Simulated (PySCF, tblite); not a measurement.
# C4H5B2BrSi: geometry, infrared bands and NMR shifts

Wanted: the infrared bands and NMR shifts of C4H5B2BrSi (`C#CB[Si@@H](BBr)C#C`), by calculation.

Programs: tblite 0.8.0 and PySCF 2.14.0, with density-fitted response routines of our own. Each step states its level of theory. These are calculated values for one molecule in the gas phase, unless marked as measured. Atoms count from 0, in the outputs and in this text.

## 1. Starting geometry

13 atoms, charge 0, multiplicity 1; geometry from: force field or distance geometry start.

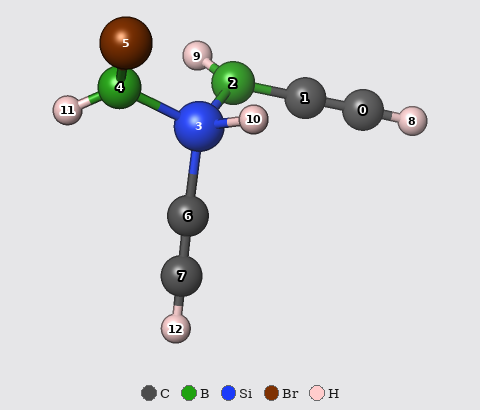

As it starts; carbon dark grey, boron green, silicon blue, bromine brown, hydrogen pink, atoms numbered.

## 2. Relaxing the molecule with GFN2-xTB

The job: settings as JSON, then the geometry in Å.

```
{"job": {"kind": "relax", "xc": "GFN2-xTB", "basis": "xTB"}, "charge": 0, "multiplicity": 1}
C      2.898600    -1.860400     0.079200
C      2.036500    -1.165700    -0.440800
B      0.959000    -0.294800    -1.096100
Si    -0.256400     0.702000     0.058700
B     -1.225800     2.083600    -0.824200
Br    -0.839300     3.980100    -0.265000
C     -1.379900    -0.478400     0.885500
C     -2.117600    -1.266400     1.462900
H      3.630700    -2.479700     0.528000
H      0.750000    -0.418200    -2.236400
H      0.605800     1.311100     1.096500
H     -2.301500     1.847600    -1.226400
H     -2.764500    -1.960300     1.960400
```

Launch:

```sh
> OMP_NUM_THREADS=1 python probes_run.py task.json out
```

The driver reads the jobs from task.json and runs them one after another.

Log:

```text
step      E/eV     max force
  0    -522.76131    2.865
  1    -522.84480    5.746
  2    -523.06508    0.917
  3    -523.11539    1.174
  4    -523.13644    2.250
  5    -523.18654    0.709
  6    -523.21659    0.559
  7    -523.23611    0.544
  8    -523.24155    0.216
  9    -523.24494    0.160
 10    -523.24768    0.260
 11    -523.25068    0.231
 12    -523.25297    0.187
 13    -523.25437    0.089
 14    -523.25516    0.078
 15    -523.25580    0.094
 16    -523.25653    0.124
 17    -523.25728    0.107
 18    -523.25779    0.057
 19    -523.25808    0.052
 20    -523.25832    0.048
 21    -523.25866    0.070
 22    -523.25914    0.085
 23    -523.25964    0.077
 24    -523.26005    0.059
 25    -523.26036    0.053
 26    -523.26064    0.059
 27    -523.26092    0.062
 28    -523.26116    0.048
 29    -523.26132    0.033
 30    -523.26146    0.043
 31    -523.26163    0.044
 32    -523.26186    0.059
 33    -523.26217    0.062
 34    -523.26250    0.053
 35    -523.26280    0.049
 36    -523.26304    0.053
 37    -523.26325    0.054
 38    -523.26347    0.053
 39    -523.26373    0.056
 40    -523.26401    0.057
 41    -523.26423    0.044
 42    -523.26435    0.028
 43    -523.26446    0.030
 44    -523.26460    0.044
 45    -523.26480    0.059
 46    -523.26500    0.052
 47    -523.26512    0.029
 48    -523.26519    0.020
 49    -523.26528    0.036
 50    -523.26542    0.052
 51    -523.26561    0.057
 52    -523.26581    0.042
 53    -523.26595    0.029
 54    -523.26606    0.035
 55    -523.26622    0.056
 56    -523.26645    0.065
 57    -523.26669    0.047
 58    -523.26686    0.038
 59    -523.26695    0.035
 60    -523.26705    0.035
 61    -523.26719    0.038
 62    -523.26734    0.037
 63    -523.26743    0.025
 64    -523.26748    0.014
 65    -523.26752    0.023
 66    -523.26759    0.036
 67    -523.26771    0.050
 68    -523.26786    0.048
 69    -523.26799    0.034
 70    -523.26807    0.019
 71    -523.26812    0.018
 72    -523.26819    0.031
 73    -523.26833    0.047
 74    -523.26857    0.061
 75    -523.26885    0.061
 76    -523.26907    0.047
 77    -523.26924    0.030
 78    -523.26938    0.036
 79    -523.26953    0.057
 80    -523.26981    0.059
 81    -523.27026    0.057
 82    -523.27053    0.043
 83    -523.27080    0.034
 84    -523.27111    0.036
 85    -523.27145    0.035
 86    -523.27186    0.086
 87    -523.27107    0.129
 88    -523.27217    0.042
 89    -523.27233    0.040
 90    -523.27253    0.096
 91    -523.27297    0.024
 92    -523.27310    0.025
 93    -523.27335    0.030
 94    -523.27344    0.031
 95    -523.27365    0.042
 96    -523.27378    0.048
 97    -523.27388    0.031
 98    -523.27401    0.033
 99    -523.27413    0.062
100    -523.27431    0.078
101    -523.27445    0.068
102    -523.27456    0.029
103    -523.27463    0.018
104    -523.27467    0.050
105    -523.27473    0.058
106    -523.27479    0.047
107    -523.27487    0.031
108    -523.27492    0.021
109    -523.27501    0.039
110    -523.27515    0.044
111    -523.27530    0.051
112    -523.27552    0.036
113    -523.27587    0.055
114    -523.27646    0.105
115    -523.27736    0.142
116    -523.27843    0.110
117    -523.27941    0.103
118    -523.27907    0.247
119    -523.28073    0.052
120    -523.28094    0.109
121    -523.28124    0.079
122    -523.28146    0.023
123    -523.28164    0.044
124    -523.28172    0.033
125    -523.28179    0.033
126    -523.28179    0.046
127    -523.28192    0.021
128    -523.28198    0.023
129    -523.28211    0.043
130    -523.28230    0.066
131    -523.28270    0.090
132    -523.28332    0.081
133    -523.28420    0.167
134    -523.28535    0.103
135    -523.28702    0.156
136    -523.28807    0.087
137    -523.28935    0.188
138    -523.29079    0.204
139    -523.29250    0.286
140    -523.29410    0.211
141    -523.29608    0.250
142    -523.29766    0.096
143    -523.29721    0.203
144    -523.29882    0.091
145    -523.29968    0.085
146    -523.30004    0.113
147    -523.30077    0.074
148    -523.30220    0.218
149    -523.30364    0.162
150    -523.30443    0.161
151    -523.30529    0.093
152    -523.30544    0.135
153    -523.30613    0.096
154    -523.30652    0.241
155    -523.30748    0.083
156    -523.30830    0.153
157    -523.30913    0.146
158    -523.31001    0.118
159    -523.31107    0.113
160    -523.31219    0.113
161    -523.31281    0.367
162    -523.30792    0.328
163    -523.31439    0.077
164    -523.31504    0.139
165    -523.31589    0.189
166    -523.31840    0.257
167    -523.32013    0.135
168    -523.31596    0.427
169    -523.32218    0.179
170    -523.32297    0.135
171    -523.32418    0.143
172    -523.32483    0.251
173    -523.32582    0.080
174    -523.32670    0.065
175    -523.32734    0.085
176    -523.32763    0.196
177    -523.32791    0.089
178    -523.32809    0.072
179    -523.32826    0.051
180    -523.32835    0.018
181    -523.32841    0.088
182    -523.32848    0.058
183    -523.32856    0.025
184    -523.32861    0.030
185    -523.32869    0.029
186    -523.32879    0.037
187    -523.32889    0.029
188    -523.32898    0.035
189    -523.32906    0.032
190    -523.32911    0.032
191    -523.32916    0.025
192    -523.32919    0.016
193    -523.32921    0.010
```

Step by step: (not every step is listed)

```
step  energy from step 0 (eV)  largest force (eV/Å)
   0                   0.0000                2.8650
   1                  -0.0835                5.7461
   2                  -0.3038                0.9168
   3                  -0.3541                1.1737
   4                  -0.3751                2.2500
   5                  -0.4252                0.7091
   6                  -0.4553                0.5591
   7                  -0.4748                0.5435
   8                  -0.4802                0.2158
  26                  -0.4993                0.0592
  44                  -0.5033                0.0441
  62                  -0.5060                0.0374
  80                  -0.5085                0.0591
  98                  -0.5127                0.0327
 116                  -0.5171                0.1105
 134                  -0.5240                0.1029
 152                  -0.5441                0.1351
 170                  -0.5617                0.1349
 188                  -0.5677                0.0350
 189                  -0.5678                0.0319
 190                  -0.5678                0.0322
 191                  -0.5679                0.0248
 192                  -0.5679                0.0161
 193                  -0.5679                0.0099
```

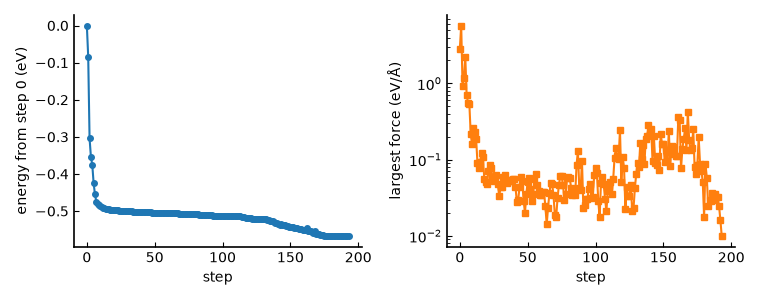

Energy and largest force along the relaxation.

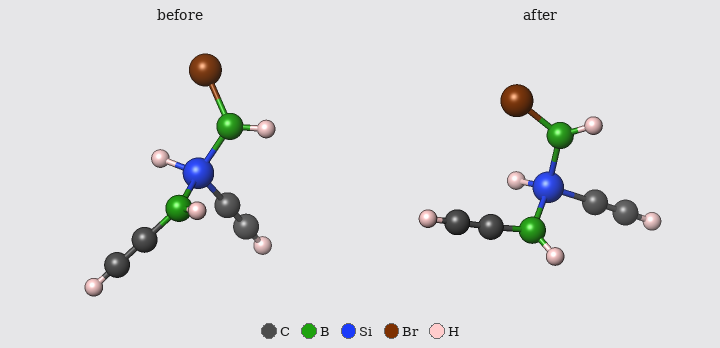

The geometry before (left) and after (right).

Distances of close pairs at the start and the end, largest changes first:

```
  bond  before (Å)  after (Å)  change (Å)
B4–Br5       2.015      1.870      -0.145
Si3–B4       1.905      1.978      +0.073
 C1–B2       1.533      1.489      -0.043
Si3–C6       1.827      1.862      +0.034
B2–Si3       1.950      1.975      +0.024
 C6–C7       1.224      1.203      -0.021
C7–H12       1.071      1.053      -0.019
 C0–C1       1.223      1.209      -0.014
```

The next job starts from the end point, and lists it.

## 3. Infrared spectrum with GFN2-xTB

The job: settings as JSON, then the geometry in Å.

```
{"job": {"kind": "ir", "xc": "GFN2-xTB", "basis": "xTB"}, "charge": 0, "multiplicity": 1}
C      3.334606    -0.489805    -0.787195
C      2.171172    -0.794089    -0.659913
B      0.722100    -1.092627    -0.488185
Si    -0.371510     0.174245     0.560069
B     -0.631160     1.809291    -0.521869
Br     0.701544     3.118998    -0.586447
C     -2.037151    -0.534168     0.995422
C     -3.111618    -1.007098     1.256994
H      4.348607    -0.236820    -0.906677
H      0.257701    -2.018827    -1.036097
H      0.223754     0.492326     1.883985
H     -1.559049     1.993717    -1.219287
H     -4.053385    -1.414656     1.491472
```

Log:

```text
mode    cm-1     km/mol
  1      18.4      0.56
  2      38.0      2.96
  3      66.7      0.92
  4      79.4      1.62
  5     108.8      1.57
  6     125.7      0.75
  7     172.7      2.09
  8     254.4      7.34
  9     263.4     12.61
 10     265.5     10.56
 11     351.8      0.22
 12     474.0     19.14
 13     562.3     15.22
 14     605.1      3.82
 15     607.8     17.18
 16     637.9     10.01
 17     649.7     30.84
 18     666.9     43.07
 19     673.9     51.57
 20     677.0     23.10
 21     697.2    191.17
 22     707.8     35.70
 23     755.6     26.64
 24     913.6     19.87
 25    1047.4    132.40
 26    1080.7     13.30
 27    2082.8    293.96
 28    2162.9     23.55
 29    2199.7     19.43
 30    2608.2     79.30
 31    2628.9    108.03
 32    3348.2      3.77
 33    3363.2      0.69
```

Which atoms move in the most intense modes:

```
cm⁻¹  km/mol                                 atoms
 667    43.1  H12 23 %, H8 22 %, B2 19 %, H10 15 %
 674    51.6           H12 61 %, C7 16 %, Si3 11 %
 697   191.2          H12 31 %, H10 31 %, Si3 18 %
 708    35.7                      H8 69 %, C0 15 %
1047   132.4                     H11 72 %, B4 17 %
2083   294.0                              H10 97 %
2608    79.3                              H11 92 %
2629   108.0                               H9 92 %
```

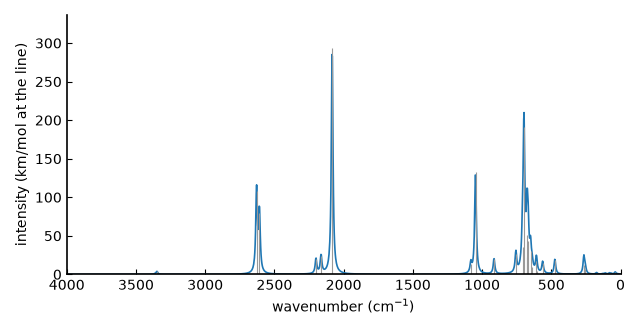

The infrared spectrum from these modes, unscaled. Lines are broadened to a width of 14 cm⁻¹ (Lorentzian).

## 4. NMR shieldings: PBE0/pcSseg-1

The job, as its differences from that of step 3:

```diff
@@ -1,2 +1,2 @@
-{"job": {"kind": "ir", "xc": "GFN2-xTB", "basis": "xTB"}, "charge": 0, "multiplicity": 1}
+{"job": {"kind": "nmr", "xc": "PBE0", "basis": "pcSseg-1"}, "charge": 0, "multiplicity": 1}
 C      3.334606    -0.489805    -0.787195
```

Level: GIAO PBE0/pcSseg-1 NMR shielding, non-relativistic, gas phase.

Log:

```text
coarse grid: 57184 points
cycle   1  E = -3067.5929634371  dE = -3.435e-01  |g| = 8.105e-01  |ddm| = 3.615e+00
cycle   2  E = -3067.5852754586  dE =  7.688e-03  |g| = 5.918e-01  |ddm| = 1.156e+00
cycle   3  E = -3067.6348389657  dE = -4.956e-02  |g| = 2.761e-01  |ddm| = 6.939e-01
cycle   4  E = -3067.6511770249  dE = -1.634e-02  |g| = 1.097e-01  |ddm| = 2.336e-01
cycle   5  E = -3067.6543137564  dE = -3.137e-03  |g| = 1.462e-02  |ddm| = 1.028e-01
cycle   6  E = -3067.6543720912  dE = -5.833e-05  |g| = 4.170e-03  |ddm| = 1.785e-02
cycle   7  E = -3067.6543756661  dE = -3.575e-06  |g| = 1.747e-03  |ddm| = 5.896e-03
final grid: 119112 points
cycle   8  E = -3067.6543975088  dE =  2.466e-06  |g| = 3.550e-03  |ddm| = 5.075e-03
cycle   9  E = -3067.6543855129  dE =  1.200e-05  |g| = 7.655e-03  |ddm| = 8.550e-03
cycle  10  E = -3067.6544008157  dE = -1.530e-05  |g| = 5.408e-04  |ddm| = 5.511e-03
cycle  11  E = -3067.6544008946  dE = -7.886e-08  |g| = 3.782e-05  |ddm| = 5.745e-04
cycle  12  E = -3067.6544008950  dE = -3.865e-10  |g| = 1.680e-05  |ddm| = 6.930e-05
converged SCF energy = -3067.6544008950

GIAO shielding tensors (ppm)
atom      isotropic    diamagn.    paramagn.     s11        s22        s33       span
  0 C        8.794     260.672    -251.878     -9.924     11.429     24.876     34.800
  1 C       85.018     255.698    -170.680    -22.263    -17.216    294.534    316.798
  2 B        7.910     196.767    -188.857   -111.987     -1.694    137.410    249.397
  3 Si     421.795     880.215    -458.420    406.615    421.255    437.515     30.901
  4 B       -4.551     195.056    -199.606   -104.401    -28.108    118.858    223.260
  5 Br    1694.428    3124.397   -1429.968    834.674   1285.994   2962.617   2127.943
  6 C       99.436     259.593    -160.158      1.846      6.153    290.308    288.462
  7 C       83.186     259.949    -176.764     -2.476      1.932    250.100    252.576
  8 H       23.926      32.839      -8.913     21.085     24.429     26.265      5.180
  9 H       22.821      28.198      -5.376     15.071     25.900     27.493     12.422
 10 H       26.891      27.391      -0.500     22.712     27.878     30.084      7.372
 11 H       22.242      28.190      -5.948     16.389     23.370     26.968     10.579
 12 H       29.679      32.670      -2.990     24.658     24.801     39.578     14.920
```

It took 49 s on 1 thread of Arm Neoverse V1, shared host; peak memory 0.84 GiB.

Shifts follow as δ = σ(reference) − σ, with reference shieldings (ppm) from runs at the same level and on the same kind of geometry: 1H TMS 31.72, 13C TMS 186.9, 29Si TMS 349.2, 11B BF3·OEt2 100.1, 79Br HBr 2622. The references are single molecules in the gas phase.

```
atoms                             environment  σ (ppm)  δ (ppm)  δ scaled to CDCl3
   C0                  terminal alkyne carbon      8.8    178.1              171.9
   C7                  terminal alkyne carbon     83.2    103.7               99.3
   C1                           alkyne carbon     85.0    101.9               97.5
   C6                           alkyne carbon     99.4     87.5               83.5
  H11    hydrogen on a boron bonded to Br, Si    22.24     9.47                  –
   H9     hydrogen on a boron bonded to C, Si    22.82     8.90                  –
   H8    hydrogen on a terminal alkyne carbon    23.93     7.79               7.45
  H10  hydrogen on a silicon bonded to C, 2 B    26.89     4.83                  –
  H12    hydrogen on a terminal alkyne carbon    29.68     2.04               2.03
   B4               boron bonded to Br, Si, H     -4.6    104.6                  –
   B2                boron bonded to C, Si, H      7.9     92.2                  –
  Si3             silicon bonded to C, 2 B, H    421.8    -72.6                  –
  Br5                     bromine bonded to B     1694      928                  –
```

The scaled column applies a straight-line fit of computed shieldings to shifts measured in CDCl3, with any fitted terms for Cl, Br or S neighbours (root-mean-square error 0.16 ppm for H, 1.9 ppm for C).

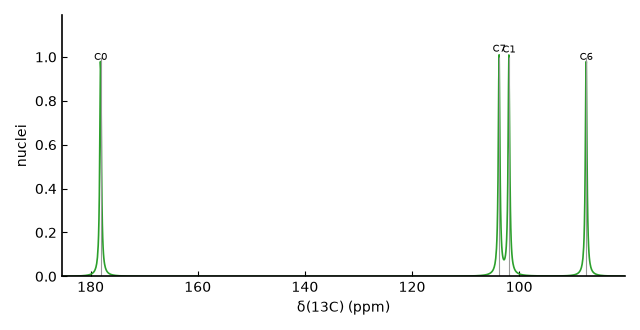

13C lines at the computed shifts, without couplings. Lines are broadened to a width of 0.36 ppm (Lorentzian).

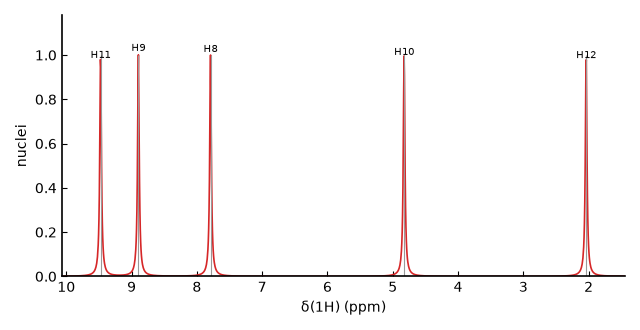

1H lines at the computed shifts, without couplings. Lines are broadened to a width of 0.03 ppm (Lorentzian).

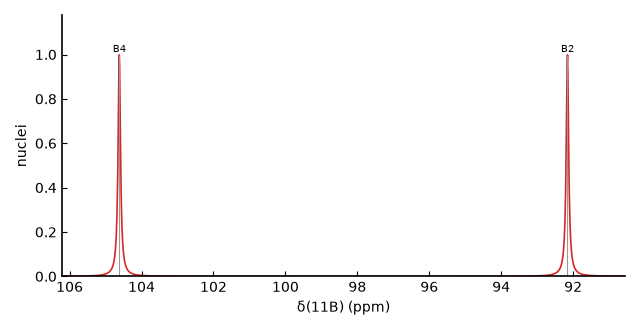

11B lines at the computed shifts, without couplings. Lines are broadened to a width of 0.08 ppm (Lorentzian).

Charges from the same density, by scheme (e):

```
atoms  Mulliken    IAO  Hirshfeld  ESP fit
   C0     -0.21  -0.15      -0.05    -0.29
   C1     -0.04  -0.12      -0.11    -0.20
   B2      0.04  -0.11       0.09     0.39
  Si3      0.51   0.63       0.23     0.05
   B4     -0.03  -0.22       0.06     0.17
  Br5     -0.17   0.06      -0.01    -0.08
   C6     -0.18  -0.31      -0.16    -0.01
   C7     -0.23  -0.20      -0.10    -0.47
```

Hirshfeld charges:

C0 -0.05; C1 -0.11; B2 0.09; Si3 0.23; B4 0.06; Br5 -0.01; C6 -0.16; C7 -0.10; H8 0.10; H9 -0.04; H10 -0.07; H11 -0.05; H12 0.09

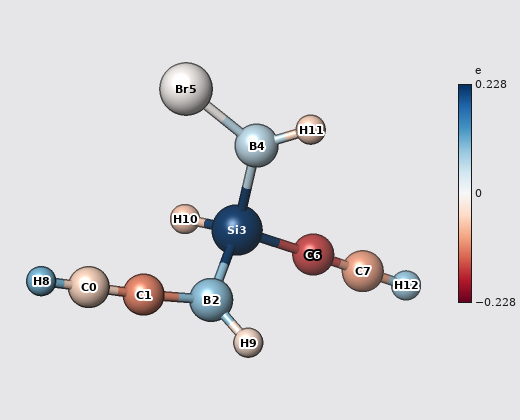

Hirshfeld charges, as colours on the atoms.

Mayer bond orders: C0–C1 2.43, C1–B2 1.11, B2–Si3 0.92, Si3–B4 0.91, B4–Br5 1.20, Si3–C6 0.88, C6–C7 2.57.

The fields below are evaluated on a grid from the run's orbitals.

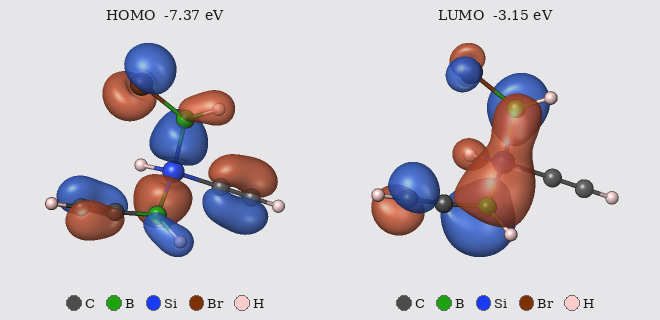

Frontier orbitals at PBE0/pcSseg-1; each surface holds 70 % of the orbital's density, blue and red mark the sign.

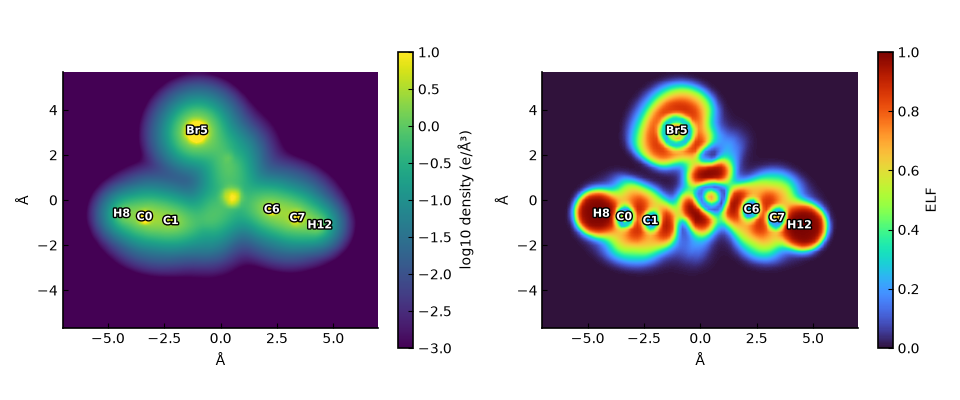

Density (left) and ELF (right) in a plane through or near 7 of the atoms.

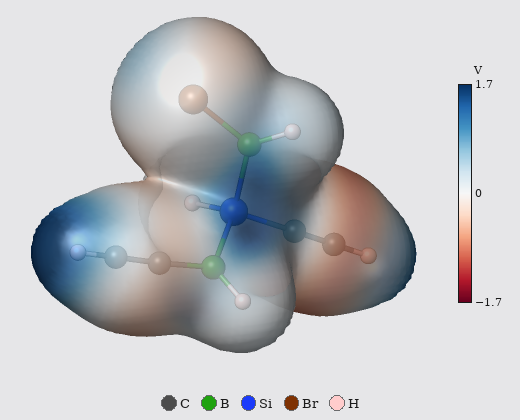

The potential that a unit positive charge feels on the 0.002 e/bohr³ surface, from -0.86 V near C6 to 1.70 V near H8.

## 5. Outcome

| quantity | value |
| --- | --- |
| strongest single infrared mode (GFN2-xTB) | 2083 cm⁻¹, 294 km/mol |
| zero-point energy (GFN2-xTB) | 44.2 kcal/mol |
| 13C shifts against TMS (PBE0/pcSseg-1) | 178.1, 103.7, 101.9, 87.5 ppm |
| 1H shifts against TMS (PBE0/pcSseg-1) | 9.47, 8.90, 7.79, 4.83, 2.04 ppm |
| 11B shifts against BF3·OEt2 (PBE0/pcSseg-1) | 104.6, 92.2 ppm |
| 29Si shifts against TMS (PBE0/pcSseg-1) | -72.6 ppm |
| 79Br shifts against HBr (PBE0/pcSseg-1) | 928 ppm |
| surface potential, least and greatest | -0.86 V and 1.70 V |

**Reading.** The optimisation took 193 steps and gained 0.568 eV; among the close pairs (by a distance rule), B4–Br5 changed most, from 2.015 to 1.870 Å. All 33 modes are real, so the xTB geometry is a minimum. The strongest single mode, at 2083 cm⁻¹, moves mainly H10. Unscaled tight-binding wavenumbers are off by several per cent, some by more. Its intensities can rank the bands wrongly. At PBE0/pcSseg-1: The widest tensor belongs to Br5: span 2128 ppm, with a paramagnetic part of -1430 ppm. At PBE0/pcSseg-1, counted by nearest atom on the grid, the HOMO lies on Br5 19 %; C7 13 %, the LUMO on B2 36 %; B4 17 %. Spin-orbit coupling is left out, which matters for shieldings and couplings at and beside the heavy atoms.
